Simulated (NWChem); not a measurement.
Single-point calculation of PO$_{3}$ (charge −1)

PO$_{3}$ (metaphosphate (po31-) (8ci,9ci)), charge −1, computed with CC2/STO-6G, UHF (NWChem 7.3.0).

The geometry comes from this level: GFN2-xTB.

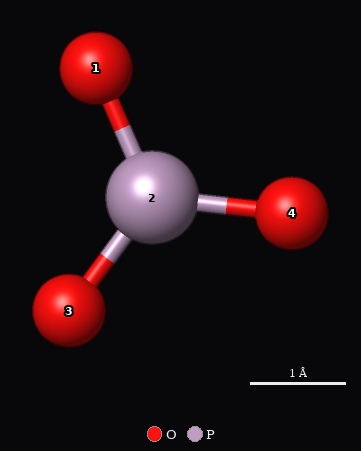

The structure (ball-and-stick view, seen on its broad side; atoms are numbered from 1 in the order of the input). Bond lengths as drawn: O–P 1.48 Å.

The input
```
start run
title "O3P cc2"
memory total 2200 mb
charge -1
geometry noautosym nocenter noautoz
load format xyz run.xyz
end
basis spherical bse
* library STO-6G
end
scf
uhf
thresh 1e-06
maxiter 60
direct
nr 0
print low
end
tce
scf
cc2
freeze core 8
maxiter 100
end
task tce
```

File run.xyz
```
4
O3P cc2
O      0.579960    -0.419440    -1.297400
P      0.000330     0.000460    -0.000130
O     -1.057020     1.037780     0.038020
O      0.476740    -0.618790     1.259510
```

Launch command:
```bash
nwchem run.nw > run.out
```

Output
```
Northwest Computational Chemistry Package (NWChem) 7.3.0
             --------------------------------------------------------

           Job information
           ---------------

    nwchem branch   = 7.3.0
    use scalapack   = T
    input           = run.nw
    prefix          = run.
    data base       = ./run.db
    status          = startup
    nproc           =        1

           Memory information
           ------------------

    heap     =     72089598 doubles =      550.0 Mbytes
    stack    =     72089595 doubles =      550.0 Mbytes
    global   =    144179200 doubles =     1100.0 Mbytes (distinct from heap & stack)
    total    =    288358393 doubles =     2200.0 Mbytes
    verify   = yes
    hardfail = no

           Directory information
           ---------------------

  0 permanent = .
  0 scratch   = .

                                NWChem Input Module
                                -------------------

                                      O3P cc2
                                      -------

 Scaling coordinates for geometry "geometry" by  1.889725989
 (inverse scale =  0.529177249)

                             Geometry "geometry" -> ""
                             -------------------------

 Output coordinates in angstroms (scale by  1.889725989 to convert to a.u.)

  No.       Tag          Charge          X              Y              Z
 ---- ---------------- ---------- -------------- -------------- --------------
    1 O                    8.0000     0.57996000    -0.41944000    -1.29740000
    2 P                   15.0000     0.00033000     0.00046000    -0.00013000
    3 O                    8.0000    -1.05702000     1.03778000     0.03802000
    4 O                    8.0000     0.47674000    -0.61879000     1.25951000

      Atomic Mass
      -----------

      O                 15.994910
      P                 30.973760

 Effective nuclear repulsion energy (a.u.)     168.1416219011

            Nuclear Dipole moment (a.u.)
            ----------------------------
        X                 Y               Z
 ---------------- ---------------- ----------------
     0.0045164451     0.0062360958    -0.0017196506

            XYZ format geometry
            -------------------
     4
 geometry
 O                     0.57996000    -0.41944000    -1.29740000
 P                     0.00033000     0.00046000    -0.00013000
 O                    -1.05702000     1.03778000     0.03802000
 O                     0.47674000    -0.61879000     1.25951000

 ==============================================================================
                                internuclear distances
 ------------------------------------------------------------------------------
       center one      |      center two      | atomic units |  angstroms
 ------------------------------------------------------------------------------
    2 P                |   1 O                |     2.79985  |     1.48162
    3 O                |   2 P                |     2.80003  |     1.48171
    4 O                |   2 P                |     2.80109  |     1.48227
 ------------------------------------------------------------------------------
                         number of included internuclear distances:          3
 ==============================================================================

 ==============================================================================
                                 internuclear angles
 ------------------------------------------------------------------------------
        center 1       |       center 2       |       center 3       |  degrees
 ------------------------------------------------------------------------------
    1 O                |   2 P                |   3 O                |   120.01
    1 O                |   2 P                |   4 O                |   120.00
    3 O                |   2 P                |   4 O                |   120.00
 ------------------------------------------------------------------------------
                            number of included internuclear angles:          3
 ==============================================================================

 Summary of "ao basis" -> "" (spherical)
 ------------------------------------------------------------------------------
       Tag                 Description            Shells   Functions and Types
 ---------------- ------------------------------  ------  ---------------------
 *                           STO-6G                   on all atoms

                      Basis "ao basis" -> "ao basis" (spherical)
                      -----
  [basis functions not shown]

 Summary of "ao basis" -> "ao basis" (spherical)
 ------------------------------------------------------------------------------
       Tag                 Description            Shells   Functions and Types
 ---------------- ------------------------------  ------  ---------------------
 O                           STO-6G                  3        5   2s1p
 P                           STO-6G                  5        9   3s2p

                                 NWChem SCF Module
                                 -----------------

                                      O3P cc2

  ao basis        = "ao basis"
  functions       =    24
  atoms           =     4
  alpha electrons =    20
  beta  electrons =    20
  charge          =  -1.00
  wavefunction    = UHF
  input vectors   = atomic
  output vectors  = ./run.movecs
  use symmetry    = F
  symmetry adapt  = F

 Forming initial guess at       0.0s

 Starting SCF solution at       0.3s

       Final UHF  results
       ------------------

         Total SCF energy =   -562.866553616492
      One electron energy =  -1130.894529902187
      Two electron energy =    399.886354384608
 Nuclear repulsion energy =    168.141621901088

                       Sz =      0.0000
                 Sz(Sz+1) =      0.0000
                      S^2 =     -0.0000

        Time for solution =      4.8s

                   NWChem Extensible Many-Electron Theory Module
                   ---------------------------------------------

              ======================================================
                   This portion of the program was automatically
                  generated by a Tensor Contraction Engine (TCE).
                  The development of this portion of the program
                 and TCE was supported by US Department of Energy,
                Office of Science, Office of Basic Energy Science.
                      TCE is a product of Battelle and PNNL.
              ======================================================

                                      O3P cc2

            General Information
            -------------------
      Number of processors :     1
         Wavefunction type : Unrestricted Hartree-Fock
          No. of electrons :    40
           Alpha electrons :    20
            Beta electrons :    20
           No. of orbitals :    48
            Alpha orbitals :    24
             Beta orbitals :    24
        Alpha frozen cores :     8
         Beta frozen cores :     8
     Alpha frozen virtuals :     0
      Beta frozen virtuals :     0
         Spin multiplicity : singlet
    Number of AO functions :    24
       Number of AO shells :    14
        Use of symmetry is : off
      Symmetry adaption is : off
         Schwarz screening : 0.10D-09

          Correlation Information
          -----------------------
          Calculation type : CC2 calculations
   Perturbative correction : none
            Max iterations :      100
        Residual threshold : 0.10D-06
     T(0) DIIS level shift : 0.00D+00
     L(0) DIIS level shift : 0.00D+00
     T(1) DIIS level shift : 0.00D+00
     L(1) DIIS level shift : 0.00D+00
     T(R) DIIS level shift : 0.00D+00
     T(I) DIIS level shift : 0.00D+00
   CC-T/L Amplitude update :  5-th order DIIS
                I/O scheme : Global Array Library
        L-threshold :  0.10D-06
        EOM-threshold :  0.10D-06
 no EOMCCSD initial starts read in
 TCE RESTART OPTIONS
 READ_INT:   F
 WRITE_INT:  F
 READ_TA:    F
 WRITE_TA:   F
 READ_XA:    F
 WRITE_XA:   F
 READ_IN3:   F
 WRITE_IN3:  F
 SLICE:      F
 D4D5:       F
 quantumc:   F
 qrotation:  F
 pwtce:      F
 qducc:      F
 nacto:                         0
 nrotv:                         0
 nrot:                          0

            Memory Information
            ------------------
          Available GA space size is     144178048 doubles
          Available MA space size is     144177124 doubles

 Maximum block size        32 doubles

 tile_dim =     12

 Block   Spin    Irrep     Size     Offset   Alpha
 -------------------------------------------------
   1    alpha     a     12 doubles       0       1
   2    beta      a     12 doubles      12       2
   3    alpha     a      4 doubles      24       3
   4    beta      a      4 doubles      28       4

 Global array virtual files algorithm will be used

 Parallel file system coherency ......... OK

 Fock matrix recomputed
 1-e file size   =              512
 1-e file name   = ./run.f1

 tce_ao2e: fast2e=1
 half-transformed integrals in memory

 2-e (intermediate) file size =          387072
 2-e (intermediate) file name = ./run.v2i

 tce_mo2e: fast2e=1
 2-e integrals stored in memory

 2-e file size   =           152064
 2-e file name   = ./run.v2
 T1-number-of-tasks                    2

 t1 file size   =               96
 t1 file name   = ./run.t1
 t1 file handle =       -998
 T2-number-of-boxes                    3

 t2 file size   =             6912
 t2 file name   = ./run.t2
 t2 file handle =       -995

 CCSD iterations
 -----------------------------------------------------------------
 Iter          Residuum       Correlation     Cpu    Wall    V2*C2
 -----------------------------------------------------------------
    1   0.0622339571009  -0.1795745928589     0.0     0.0     0.0
    2   0.0114002446449  -0.1953029027324     0.0     0.0     0.0
    3   0.0127268039662  -0.1970362443637     0.0     0.0     0.0
    4   0.0038118226119  -0.1999081256206     0.0     0.0     0.0
    5   0.0030076366955  -0.2006554776616     0.0     0.0     0.0
 MICROCYCLE DIIS UPDATE:                    5                    5
    6   0.0001293634116  -0.2018284581109     0.0     0.0     0.0
    7   0.0000619734112  -0.2018286742355     0.0     0.0     0.0
    8   0.0000242632456  -0.2018302772230     0.0     0.0     0.0
    9   0.0000126265393  -0.2018285828651     0.0     0.0     0.0
   10   0.0000056503993  -0.2018285230207     0.0     0.0     0.0
 MICROCYCLE DIIS UPDATE:                   10                    5
   11   0.0000009458295  -0.2018280685052     0.0     0.0     0.0
   12   0.0000004683651  -0.2018281261059     0.0     0.0     0.0
   13   0.0000003835370  -0.2018281792052     0.0     0.0     0.0
   14   0.0000002002701  -0.2018281930971     0.0     0.0     0.0
   15   0.0000001660152  -0.2018282048209     0.0     0.0     0.0
 MICROCYCLE DIIS UPDATE:                   15                    5
   16   0.0000000185264  -0.2018282183632     0.0     0.0     0.0
 -----------------------------------------------------------------
 Iterations converged
 CC2  correlation energy / hartree =        -0.201828218363200
 CC2  total energy / hartree       =      -563.068381834855131

 Singles contributions
    21a   (alpha) ---    13a   (alpha)        0.1097635631
    21a   (beta ) ---    13a   (beta )        0.1097635631

 Doubles contributions
    21a   (alpha)    21a   (beta ) ---    19a   (alpha)    19a   (beta )       -0.1309508697
    21a   (alpha)    21a   (beta ) ---    20a   (alpha)    20a   (beta )       -0.1309359300

 Task  times  cpu:        6.2s     wall:        6.2s
 Total times  cpu:        6.2s     wall:        6.2s
```

Summary

- outcome: converged
- total energy: −563.068382 hartree
- SCF energy: −562.866554 hartree
- correlation energy: −0.201828 hartree
- basis functions: 24
- hardware: 1 thread of INTEL XEON PLATINUM @ 2.30GHz (Emerald Rapids), 24 GiB of memory available, shared host
- wall time: 6.9 s
- peak memory: 0.1 GiB

Settings chosen away from the usual ones: solver set to pcg.
